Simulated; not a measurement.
**A hypothetical structure for CdInH**

Starting from a made-up structure for CdInH, the aim is the relaxed cell, its shortest contacts and, where a second run follows, its electronic structure.

Calculated with an electronic-structure code; DFT, r2SCAN, plane-wave PAW, files of the set soft_1, scalar-relativistic, no spin, cell and ions relaxed at zero pressure; PAW set soft_1, in the first sound run; inputs show where later runs differ.

### 1. Set-up

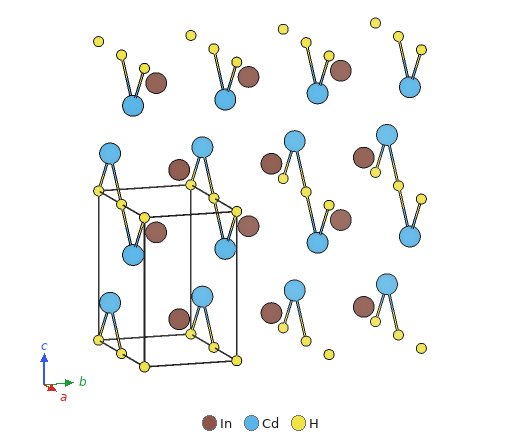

Start, viewed slightly off an axis; indium brown, cadmium blue, hydrogen yellow. 1×3×2 cells are drawn. Bonds to atoms that aren't drawn are left out. Some periodic images of atoms are drawn too.

Structure file:

```cif
data_structure
_symmetry_space_group_name_H-M 'P 1'
_symmetry_Int_Tables_number 1
_cell_length_a 5.0310
_cell_length_b 3.4330
_cell_length_c 5.3650
_cell_angle_alpha 90.000
_cell_angle_beta 90.000
_cell_angle_gamma 90.000
_cell_volume 92.66
loop_
_atom_site_label
_atom_site_type_symbol
_atom_site_fract_x
_atom_site_fract_y
_atom_site_fract_z
_atom_site_occupancy
In1 In 0.25000 0.50000 0.74610 1
In2 In 0.75000 0.50000 0.25390 1
Cd3 Cd 0.25000 0.00000 0.29530 1
Cd4 Cd 0.75000 0.00000 0.70470 1
H5 H 0.00000 0.00000 0.00000 1
H6 H 0.50000 0.00000 0.00000 1
```

### 2. Relaxation of the guess

The guess takes its coordinates from another compound and its volume from a rule, so the cell and any free coordinates are relaxed together.

Input file input.yaml:

```yaml
crystal:
  lattice:
    - [5.031, 0.0, 0.0]
    - [0.0, 3.433, 0.0]
    - [0.0, 0.0, 5.365]
  atoms:
    - { symbol: In, position: [0.25, 0.5, 0.7461] }
    - { symbol: In, position: [0.75, 0.5, 0.2539] }
    - { symbol: Cd, position: [0.25, 0.0, 0.2953] }
    - { symbol: Cd, position: [0.75, 0.0, 0.7047] }
    - { symbol: H, position: [0.0, 0.0, 0.0] }
    - { symbol: H, position: [0.5, 0.0, 0.0] }
kpoints:
  mp_grid: { grid: [5, 8, 5] }
scf:
  occupations: { method: fermi_dirac, width: 0.05 }
hamiltonian:
  xc: r2scan
  pseudopotentials: { kind: paw, paw: { folder: soft_1 } }
relax:
  f_tol: 0.015
  max_steps: 70
  cell: {}
output:
  forces: true
  stress: true
```

Run with:

```
> dft run input.yaml --threads 4 --pin off --max-ram 10240MiB --backend cpu --events-out ev --progress --plain --runs-dir out
```

Numbers of over 12 decimals in the logs are rounded to 6 here.

Log:

```text
Engine: dft, x86_64-unknown-linux-gnu
Pseudopotentials: kind: paw
Pseudopotential: In, paw, valence charge 13, recommended cutoff 500 eV (meta_gga), soft_1/In.paw
Pseudopotential: Cd, paw, valence charge 20, recommended cutoff 500 eV (meta_gga), soft_1/Cd.paw
Pseudopotential: H, paw, valence charge 1, recommended cutoff 500 eV (meta_gga), soft_1/H.paw
Functional definition: r2SCAN
  parameter k0 = 0.174
  parameter k1 = 0.065
  parameter a1 = 4.9479
  exchange = r2scan_x(k0 = k0, k1 = k1, a1 = a1)
  correlation = r2scan_c
Crystal: 6 atoms, lattice volume = 92.661 Å³
Basis set: ecut = 500 eV, 2353 PW (Γ), exchange–correlation on 160×108×160 points (64 copies of the dense FFT grid, shifted against one another)
Bands: 41, of which v1, the nominal top of the filled ones, is band 34 counted from 1 (33 counted from 0)
Symmetry: 8 space group operations
Space group: Pmma (ITA 51), of the structure as read, at distance tolerance 4.5e-5 Å
k-points: 45 of 200
Non-local potential: In, projectors of the file, l = 0: 2, l = 1: 2, l = 2: 2, l = 3: 1
Non-local potential: Cd, projectors of the file, l = 0: 3, l = 1: 2, l = 2: 2, l = 3: 1
Non-local potential: H, projectors of the file, l = 0: 2, l = 1: 1
PAW form: soft (Blöchl's): semilocal exchange-correlation on the pseudo side does not see the compensation charge
PAW frozen core: In, regenerated for the run's functional (the file was generated under x = pbe(κ = 0.804, μ = 0.219515), c = pbe(β = 0.066725))
PAW frozen core: Cd, regenerated for the run's functional (the file was generated under x = pbe(κ = 0.804, μ = 0.219515), c = pbe(β = 0.066725))
PAW one-centre angular grid: In, 590 points (default); XC on 160 Gauss nodes
PAW one-centre angular grid: Cd, 590 points (default); XC on 160 Gauss nodes
PAW one-centre angular grid: H, 302 points (default); XC on 160 Gauss nodes
Initial density: superposition of atomic densities (chi_scale 0.1, normalization cell, long waves kept (reshape's long-wave potential 0.05 eV rms))
Initial wavefunctions: pseudopotential atomic-orbital guess
Functional: x = r2scan, c = r2scan; τ floored in thin density (d = 2e-4 eV/Å³)
iter 1 solved again at ethr=2.48e-3 eV; its pass at ethr=3.10e-3 eV (dr2=1.68e0 eV) is discarded
SCF iter   1: F=—  HF=-27789.811142 eV  |F-HF|=—  |Δ(HF+E_count)|=         —  Δρ=3.91e-2  dr2=1.69e0  dr2_τ=4.33e-2  ethr=2.48e-3  ⟨swp⟩=1.1  Hψ=9091  notcnv=0
preconditioner: auto → Kerker (q_TF=auto, 2.591 Å⁻¹)  [metal: Δε(μ)=0.075 eV  Ē_g=14.008 eV  σ=0.050 eV  W_gap=0.32  n_scr=30 (ndim 8)  ℏωp=27.8 eV  f_vac=0.000  D(μ)=2.01/eV (n_scr^D=10)]
SCF iter   2: F=—  HF=-27789.544185 eV  |F-HF|=—  |Δ(HF+E_count)|=   2.67e-1  Δρ=2.14e-2  dr2=5.48e-1  dr2_τ=3.50e-3  ethr=2.48e-3  ⟨swp⟩=3.0  Hψ=2848  notcnv=0
SCF iter   3: F=—  HF=-27789.439534 eV  |F-HF|=—  |Δ(HF+E_count)|=   1.05e-1  Δρ=5.70e-3  dr2=2.98e-2  dr2_τ=2.34e-3  ethr=8.05e-4  ⟨swp⟩=2.4  Hψ=2653  notcnv=0  defer=34
SCF iter   4: F=—  HF=-27789.449342 eV  |F-HF|=—  |Δ(HF+E_count)|=   9.81e-3  Δρ=3.15e-3  dr2=7.21e-3  dr2_τ=2.38e-4  ethr=4.38e-5  ⟨swp⟩=2.0  Hψ=2909  notcnv=0  defer=51
SCF iter   5: F=—  HF=-27789.454775 eV  |F-HF|=—  |Δ(HF+E_count)|=   5.43e-3  Δρ=7.44e-4  dr2=5.98e-4  dr2_τ=1.48e-5  ethr=1.06e-5  ⟨swp⟩=2.0  Hψ=3152  notcnv=0  defer=51
SCF iter   6: F=—  HF=-27789.454909 eV  |F-HF|=—  |Δ(HF+E_count)|=   1.34e-4  Δρ=3.03e-4  dr2=1.41e-4  dr2_τ=2.38e-6  ethr=8.79e-7  ⟨swp⟩=2.0  Hψ=2623  notcnv=0  defer=51
SCF iter   7: F=—  HF=-27789.454976 eV  |F-HF|=—  |Δ(HF+E_count)|=   6.75e-5  Δρ=1.10e-4  dr2=2.00e-5  dr2_τ=3.19e-7  ethr=2.08e-7  ⟨swp⟩=2.0  Hψ=2749  notcnv=0  defer=51
SCF iter   8: F=—  HF=-27789.454987 eV  |F-HF|=—  |Δ(HF+E_count)|=   1.05e-5  Δρ=3.03e-5  dr2=8.09e-7  dr2_τ=2.10e-8  ethr=2.94e-8  ⟨swp⟩=2.0  Hψ=2854  notcnv=0  defer=51
SCF iter   9: F=-27789.454988 eV  HF=-27789.454988 eV  |F-HF|=4.01e-8  |Δ(HF+E_count)|=   1.08e-6  Δρ=8.24e-6  dr2=7.44e-8  dr2_τ=1.20e-9  ethr=1.47e-10  ⟨swp⟩=3.0  Hψ=7210  notcnv=0
SCF 1 converged in 9 iterations: F = -27789.454988 eV  dr2 = 7.44e-8
  greatest PAW one-centre occupation: 1.002 electrons in one spin orbital (limit 2), on the Cd atom at site 3 (counted from 0), in its partial waves of l = 0
relax step   1: F+E_penalty+E_count = -27789.45498779 eV  Δ(F+E_penalty+E_count) = +0.000e0 eV  max|allowed force component| = 7.006e-2 eV/Å  Δτ_max = 0.0000 Å  P = +11.093 GPa  Ω = 92.661 Å³  (9 SCF iters, dr2 threshold 1.00e-7 eV, accepted)
Crystal: 6 atoms, lattice volume = 105.217 Å³
Basis set: ecut = 500 eV, 2711 PW (Γ), exchange–correlation on 160×108×160 points (64 copies of the dense FFT grid, shifted against one another)
Initial density: handed on by an earlier stage of this run
Initial wavefunctions: those handed on with the density
iter 1 solved again at ethr=1.20e-4 eV; its pass at ethr=3.10e-3 eV (dr2=8.17e-2 eV) is discarded
SCF iter   1: F=—  HF=-27788.744152 eV  |F-HF|=—  |Δ(HF+E_count)|=         —  Δρ=9.15e-3  dr2=8.25e-2  dr2_τ=9.25e-1  ethr=1.20e-4  ⟨swp⟩=1.8  Hψ=10071  notcnv=0
preconditioner: auto → Kerker (q_TF=auto, 2.537 Å⁻¹)  [metal: Δε(μ)=0.044 eV  Ē_g=14.033 eV  σ=0.050 eV  W_gap=0.21  n_scr=34 (ndim 8)  ℏωp=26.1 eV  f_vac=0.000  D(μ)=2.12/eV (n_scr^D=10)]
SCF iter   2: F=—  HF=-27789.946081 eV  |F-HF|=—  |Δ(HF+E_count)|=    1.20e0  Δρ=4.48e-3  dr2=2.08e-2  dr2_τ=8.72e-4  ethr=1.20e-4  ⟨swp⟩=3.0  Hψ=3968  notcnv=0
SCF iter   3: F=—  HF=-27789.944108 eV  |F-HF|=—  |Δ(HF+E_count)|=   1.97e-3  Δρ=2.84e-3  dr2=9.62e-3  dr2_τ=9.19e-5  ethr=3.06e-5  ⟨swp⟩=1.0  Hψ=2045  notcnv=0  defer=1
SCF iter   4: F=—  HF=-27789.943343 eV  |F-HF|=—  |Δ(HF+E_count)|=   7.65e-4  Δρ=7.44e-4  dr2=5.19e-4  dr2_τ=2.05e-5  ethr=1.41e-5  ⟨swp⟩=2.2  Hψ=2710  notcnv=0  defer=1
SCF iter   5: F=—  HF=-27789.943507 eV  |F-HF|=—  |Δ(HF+E_count)|=   1.64e-4  Δρ=3.28e-4  dr2=1.42e-4  dr2_τ=2.68e-6  ethr=7.64e-7  ⟨swp⟩=2.9  Hψ=2981  notcnv=0  defer=1
SCF iter   6: F=—  HF=-27789.943566 eV  |F-HF|=—  |Δ(HF+E_count)|=   5.93e-5  Δρ=7.94e-5  dr2=1.62e-5  dr2_τ=1.47e-7  ethr=2.09e-7  ⟨swp⟩=2.0  Hψ=2536  notcnv=0  defer=1
SCF iter   7: F=—  HF=-27789.943569 eV  |F-HF|=—  |Δ(HF+E_count)|=   3.07e-6  Δρ=3.98e-5  dr2=3.44e-6  dr2_τ=3.16e-8  ethr=2.39e-8  ⟨swp⟩=2.0  Hψ=2985  notcnv=0  defer=1
SCF iter   8: F=-27789.943570 eV  HF=-27789.943570 eV  |F-HF|=5.96e-8  |Δ(HF+E_count)|=   7.54e-7  Δρ=1.46e-5  dr2=3.16e-7  dr2_τ=4.82e-9  ethr=8.82e-10  ⟨swp⟩=3.0  Hψ=7187  notcnv=0
SCF 2 converged in 8 iterations: F = -27789.943570 eV  dr2 = 3.16e-7
[...]
[... from here on, the SCF cycles and remarks between the steps are left out ...]
relax step   4: F+E_penalty+E_count = -27790.22074064 eV  Δ(F+E_penalty+E_count) = -1.770e-1 eV  max|allowed force component| = 2.373e-1 eV/Å  Δτ_max = 0.1951 Å  P = -0.599 GPa  Ω = 113.089 Å³  energy of the carried Pulay correction = -9.450e-3 eV  (10 SCF iters, dr2 threshold 6.00e-7 eV, accepted)
relax step   5: F+E_penalty+E_count = -27790.45368114 eV  Δ(F+E_penalty+E_count) = -2.329e-1 eV  max|allowed force component| = 1.407e-1 eV/Å  Δτ_max = 0.1957 Å  P = -0.772 GPa  Ω = 115.356 Å³  energy of the carried Pulay correction = -1.038e-2 eV  (10 SCF iters, dr2 threshold 6.00e-7 eV, accepted)
relax step   6: F+E_penalty+E_count = -27790.60721700 eV  Δ(F+E_penalty+E_count) = -1.535e-1 eV  max|allowed force component| = 2.626e-1 eV/Å  Δτ_max = 0.1784 Å  P = +0.204 GPa  Ω = 114.926 Å³  energy of the carried Pulay correction = -1.021e-2 eV  (10 SCF iters, dr2 threshold 6.00e-7 eV, accepted)
relax step   7: F+E_penalty+E_count = -27790.62705092 eV  Δ(F+E_penalty+E_count) = -1.983e-2 eV  max|allowed force component| = 3.187e-1 eV/Å  Δτ_max = 0.0435 Å  P = +3.461 GPa  Ω = 106.407 Å³  energy of the carried Pulay correction = -6.570e-3 eV  (8 SCF iters, dr2 threshold 6.00e-7 eV, accepted)
relax step   8: F+E_penalty+E_count = -27790.68655704 eV  Δ(F+E_penalty+E_count) = -5.951e-2 eV  max|allowed force component| = 1.214e-1 eV/Å  Δτ_max = 0.0276 Å  P = +1.345 GPa  Ω = 110.533 Å³  energy of the carried Pulay correction = -8.370e-3 eV  (7 SCF iters, dr2 threshold 6.00e-7 eV, accepted)
relax step   9: F+E_penalty+E_count = -27790.72125248 eV  Δ(F+E_penalty+E_count) = -3.470e-2 eV  max|allowed force component| = 9.590e-2 eV/Å  Δτ_max = 0.0163 Å  P = -0.322 GPa  Ω = 112.952 Å³  energy of the carried Pulay correction = -9.392e-3 eV  (7 SCF iters, dr2 threshold 6.00e-7 eV, accepted)
relax step  10: F+E_penalty+E_count = -27790.72446244 eV  Δ(F+E_penalty+E_count) = -3.210e-3 eV  max|allowed force component| = 2.322e-3 eV/Å  Δτ_max = 0.0079 Å  P = +0.038 GPa  Ω = 112.353 Å³  energy of the carried Pulay correction = -9.141e-3 eV  (6 SCF iters, dr2 threshold 6.00e-7 eV, accepted)
relax step  11: F+E_penalty+E_count = -27790.72445803 eV  Δ(F+E_penalty+E_count) = +4.407e-6 eV  max|allowed force component| = 9.271e-4 eV/Å  Δτ_max = 0.0005 Å  P = +0.002 GPa  Ω = 112.428 Å³  energy of the carried Pulay correction = -9.173e-3 eV  (5 SCF iters, dr2 threshold 1.56e-8 eV, accepted)
relax step  12: F+E_penalty+E_count = -27790.74853693 eV  Δ(F+E_penalty+E_count) = -2.408e-2 eV  max|allowed force component| = 1.751e-3 eV/Å  Δτ_max = 0.0000 Å  P = +0.197 GPa  Ω = 112.428 Å³  stress off target by 5.51e-1 GPa  SCF on the basis re-selected at this cell (its energy is not comparable with the rows above)  (8 SCF iters)
relax step  13: F+E_penalty+E_count = -27790.75000895 eV  Δ(F+E_penalty+E_count) = -1.472e-3 eV  max|allowed force component| = 8.877e-3 eV/Å  Δτ_max = 0.0034 Å  P = +0.036 GPa  Ω = 112.862 Å³  energy of the carried Pulay correction = -1.717e-4 eV  (6 SCF iters, dr2 threshold 6.00e-7 eV, accepted)
relax step  14: F+E_penalty+E_count = -27790.75014596 eV  Δ(F+E_penalty+E_count) = -1.370e-4 eV  max|allowed force component| = 2.401e-3 eV/Å  Δτ_max = 0.0051 Å  P = +0.012 GPa  Ω = 113.035 Å³  energy of the carried Pulay correction = -2.414e-4 eV  (9 SCF iters, dr2 threshold 3.35e-8 eV, accepted)
iter 1 solved again at ethr=1.83e-8 eV; its pass at ethr=3.10e-3 eV (dr2=1.24e-5 eV) is discarded
SCF iter   1: F=—  HF=-27790.749912 eV  |F-HF|=—  |Δ(HF+E_count)|=         —  Δρ=1.78e-4  dr2=6.68e-7  dr2_τ=6.93e-7  ethr=1.83e-8  ⟨swp⟩=3.4  Hψ=12330  notcnv=0
preconditioner: auto → LDOS  [insulator: Δε(μ)=0.139 eV  Ē_g=14.056 eV  σ=0.050 eV  W_gap=0.60  n_scr=26 (ndim 8)  ℏωp=25.2 eV  f_vac=0.016  D(μ)=0.89/eV (n_scr^D=2)  ε∞_Penn≈4.2  β→1.0]
SCF iter   2: F=—  HF=-27790.750397 eV  |F-HF|=—  |Δ(HF+E_count)|=   4.84e-4  Δρ=4.53e-6  dr2=2.25e-8  dr2_τ=4.19e-10  ethr=9.83e-10  ⟨swp⟩=2.0  Hψ=3032  notcnv=0
SCF iter   3: F=—  HF=-27790.750397 eV  |F-HF|=—  |Δ(HF+E_count)|=   2.49e-8  Δρ=2.52e-6  dr2=9.81e-9  dr2_τ=2.53e-10  ethr=3.31e-11  ⟨swp⟩=2.0  Hψ=3118  notcnv=0
SCF iter   4: F=—  HF=-27790.750397 eV  |F-HF|=—  |Δ(HF+E_count)|=   1.04e-9  Δρ=5.39e-7  dr2=2.32e-10  dr2_τ=3.46e-11  ethr=1.44e-11  ⟨swp⟩=2.0  Hψ=2975  notcnv=0
SCF iter   5: F=-27790.750397 eV  HF=-27790.750397 eV  |F-HF|=7.28e-11  |Δ(HF+E_count)|=  3.20e-10  Δρ=1.42e-7  dr2=1.99e-11  dr2_τ=1.45e-12  ethr=1.00e-12  ⟨swp⟩=4.9  Hψ=6356  notcnv=0
SCF 15 converged in 5 iterations: F = -27790.750397 eV  dr2 = 1.99e-11
relax step  15: F+E_penalty+E_count = -27790.75039656 eV  Δ(F+E_penalty+E_count) = -2.506e-4 eV  max|allowed force component| = 2.405e-3 eV/Å  Δτ_max = 0.0000 Å  P = +0.012 GPa  Ω = 113.035 Å³  stress off target by 2.64e-2 GPa  SCF on the basis re-selected at this cell (its energy is not comparable with the rows above)  (5 SCF iters)
basis re-selected at this cell: Δ(F+E_penalty+E_count) = -2.506e-4 eV, ΔP = -0.000 GPa vs the last step (what re-selecting the basis moved, of the pressure what is left beyond the Pulay correction that the steps carried, after the strain that the cell walked since its last selection, with what the two solves' SCF thresholds leave and, on support functions, any second-order correction that the steps lacked; it is no m [...]
SCF converged after 5 iterations
Free energy (F): -27790.750397 eV
Harris-Foulkes:  -27790.750397 eV  (|F-HF|=7.28e-11)
Internal energy: -27790.742056 eV  (E = F + TS)
E sigma→0 (E₀):  -27790.746226 eV
Entropy (-TS):   -0.008341 eV (-1.390 meV/atom)
Fermi energy:    9.984255 eV
--- Per-component energies (eV) ---
  E_band       = -1074.637111
  E_kinetic    = 1339.298930
  E_local      = -9323.053351  (includes V_loc(G=0)·N_el)
  E_nonlocal   = 894.448017
  E_hartree    = 4170.285238
  E_xc         = -579.668466
  E_vxc        = -650.535710  (∫ρ·V_xc dr)
  E_paw        = -16706.307861  (= ΣΔE_a)
  E_vpaw       = -1720.291228  (= ΣTr[D̂ρ^β])
  E_aug_tail   = -0.000190  (compensation charges beyond the density's cutoff)
  E_vtau       = 44.926000  (kinetic-family band-sum trace: ∫τ·v_τ [+ j·A + Jᵃ·Aᵃ] dr)
  E_ewald      = -7586.545943
  E_core_change = 0.801570  (= ΣΔE_core)
  E_smearing   = -0.008341  (= −TS)
  E_closure    = 0.000000  (closes the sum)
  Σ components = -27790.750397   (vs F -27790.750397, Δ=0.00e0)
--- Forces (eV/Å), atoms counted from 1 ---
  atom   1  In     0.00000000     0.00000000     0.00240512
  atom   2  In     0.00000000     0.00000000    -0.00240512
  atom   3  Cd     0.00000000     0.00000000    -0.00188555
  atom   4  Cd     0.00000000     0.00000000     0.00188555
  atom   5  H      0.00000000    -0.00000000     0.00000000
  atom   6  H      0.00000000     0.00000000     0.00000000
  max |Σ_I F_I| component: 3.08e-33 eV/Å
--- Stress (GPa, compression-positive) ---
        0.007821       0.000000       0.000000
        0.000000       0.000579       0.000000
        0.000000       0.000000       0.026424
  P = ⅓ Tr σ = 0.0116 GPa (0.116 kbar)
--- Relaxed structure (13 steps of the walk, 13 accepted, 2 SCFs on fresh bases) ---
  F+E_penalty+E_count = -27790.75039656 eV   max|allowed force component| = 2.405e-3 eV/Å   (the final SCF, on the basis selected at the relaxed cell)
  cell:  # Å, volume = 113.0352 Å³
    - [5.200820, 0.0, 0.0]
    - [0.0, 3.126465, 0.0]
    - [0.0, 0.0, 6.951658]
  atoms:
    - { symbol: In, position: [0.25, 0.5, 0.622418] }
    - { symbol: In, position: [0.750000, 0.5, 0.377582] }
    - { symbol: Cd, position: [0.25, 0, 0.200808] }
    - { symbol: Cd, position: [0.750000, 0, 0.799192] }
    - { symbol: H, position: [0, 0, 8.622421750739021e-19] }
    - { symbol: H, position: [0.5, 0, 8.622421750739025e-19] }
```

Elapsed: 63 s, on 4 threads of AMD EPYC 7B13 (Zen 3), shared host; peak memory 0.83 GiB.

Relaxation path:

```csv
step,energy less that of the first step (eV),largest force component (eV/Å),pressure (GPa),volume (Å³)
1,0.0000,0.0701,11.09,92.66
2,-0.4886,0.2322,2.08,105.22
3,-0.5888,0.2443,0.28,109.30
4,-0.7658,0.2373,-0.60,113.09
5,-0.9987,0.1407,-0.77,115.36
6,-1.1522,0.2626,0.20,114.93
7,-1.1721,0.3187,3.46,106.41
8,-1.2316,0.1214,1.35,110.53
9,-1.2663,0.0959,-0.32,112.95
10,-1.2695,0.0023,0.04,112.35
11,-1.2695,0.0009,0.00,112.43
12*,-1.2935,0.0018,0.20,112.43
13,-1.2950,0.0089,0.04,112.86
14,-1.2952,0.0024,0.01,113.04
15*,-1.2954,0.0024,0.01,113.04
```

Relaxation steps marked * repeat the geometry before them on a plane-wave basis chosen anew for their cell, so energy and pressure can jump there.

The run keeps the 8 symmetry operations that it works with, so distortions that break them were not tested.

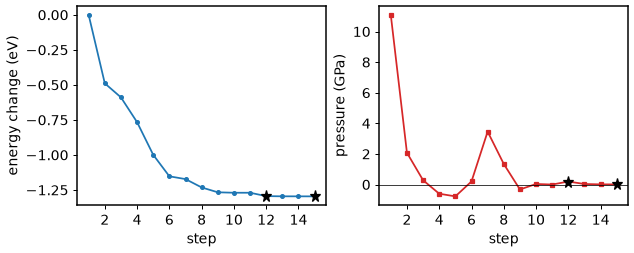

Energy and pressure along the relaxation. Stars mark steps on a basis chosen anew.

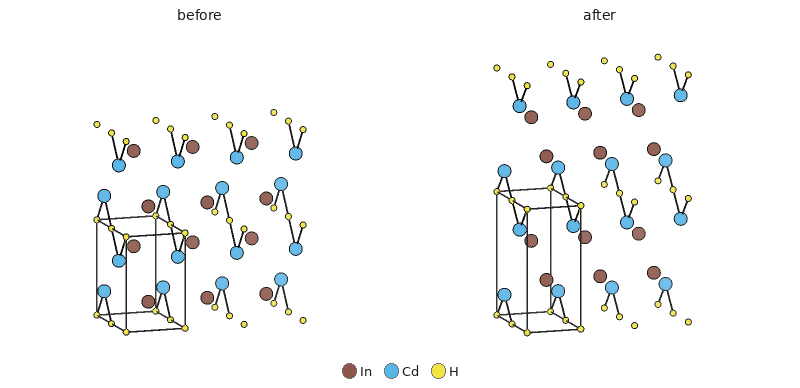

Before and after, at one scale. Bonds to atoms that aren't drawn are left out.

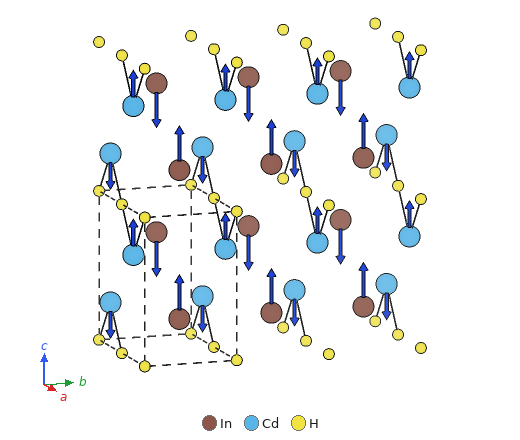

Displacements in the relaxation, exaggerated, measured against the changing cell; the longest in the cell stands for 0.86 Å. Bonds to atoms that aren't drawn are left out. 1×3×2 cells are drawn. Some periodic images of atoms are drawn too.

```csv
cell as run,before,after,change
a (Å),5.031,5.201,+3.4 %
b (Å),3.433,3.126,-8.9 %
c (Å),5.365,6.952,+29.6 %
volume (Å³/atom),15.44,18.84,+22.0 %
```

The atoms that moved most (Å, as changes of fractional coordinates times the final cell):

```csv
atom,dx,dy,dz,length
In1,0.000,0.000,-0.860,0.860
In2,0.000,0.000,0.860,0.860
Cd3,0.000,0.000,-0.657,0.657
Cd4,0.000,0.000,0.657,0.657
```

Final coordinates:

```xyz
6
Lattice="5.2008 0.0000 0.0000 0.0000 3.1265 0.0000 0.0000 0.0000 6.9517" Properties=species:S:1:pos:R:3 pbc="T T T"
In    1.3002    1.5632    4.3268
In    3.9006    1.5632    2.6248
Cd    1.3002    0.0000    1.3959
Cd    3.9006    0.0000    5.5557
H     0.0000    0.0000    0.0000
H     2.6004    0.0000    0.0000
```

Numbers from this step:

```
free energy             : -27790.7504 eV
energy at zero smearing : -27790.7462 eV
smearing term TS        : 0.008341 eV
Fermi energy            : 9.984 eV
electrons               : 68
symmetry operations     : 8
pressure                : 0.01161 GPa
```

The shortest distance of each pair, which need not be the same contact before and after:

```csv
pair,guess (Å),relaxed (Å)
Cd–H,2.023,1.908
H–H,2.515,2.600
In–In,3.433,3.108
Cd–Cd,3.339,3.126
Cd–In,2.966,3.274
```

The relaxation ends with a largest force component of 0.0024 eV/Å and a pressure of 0.01 GPa.

[end of part 1 of 2]

[Logs are printed without paths, hosts, clocks, repeated set-up lines and the standing remarks that a program may print on its own settings, such as how far it seeks lower states.]

[Hosts, paths, dates, database ids (printed as entryN), source tags and the programs' standing remarks are cut or masked in the printed files.]
